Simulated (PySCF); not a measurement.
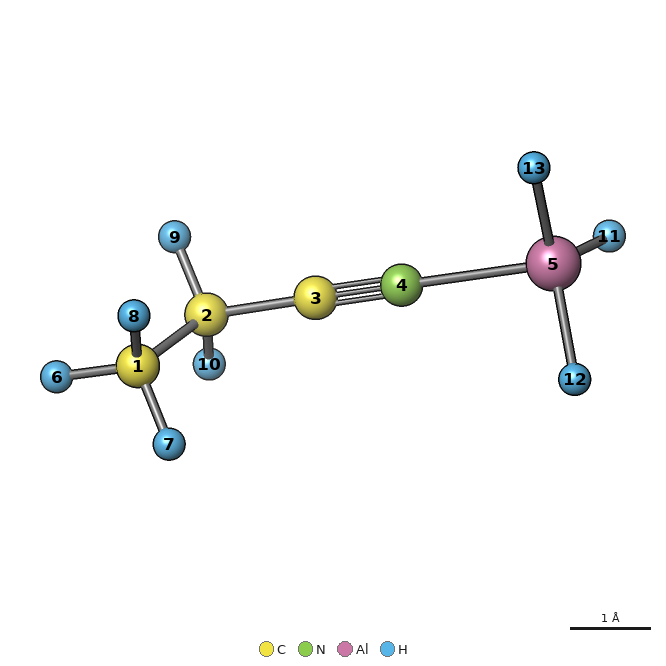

Numbered structure. The geometry was computed by an optimisation with PBE0-D3(BJ)/def2-SVP. No frequency run is at hand to confirm it as a minimum.

What are the angles C2–C1–H6, C2–C1–H7, C2–C1–H8, C1–C2–C3, C1–C2–H9, C3–C2–H9, C2–C3–N4, C3–N4–Al5, N4–Al5–H11, N4–Al5–H12, N4–Al5–H13?

| angle | degrees |
| --- | --- |
| C2–C1–H6 | 109.4 |
| C2–C1–H7 | 111.2 |
| C2–C1–H8 | 111.2 |
| C1–C2–C3 | 112.8 |
| C1–C2–H9 | 111.4 |
| C3–C2–H9 | 107.1 |
| C2–C3–N4 | 178.7 |
| C3–N4–Al5 | 179.7 |
| N4–Al5–H11 | 99.4 |
| N4–Al5–H12 | 99.1 |
| N4–Al5–H13 | 99.2 |

Time and hardware: the PBE0-D3(BJ)/def2-SVP geometry optimisation behind this (13 atoms in its input) took 99 s of wall time on one thread (processor not recorded).
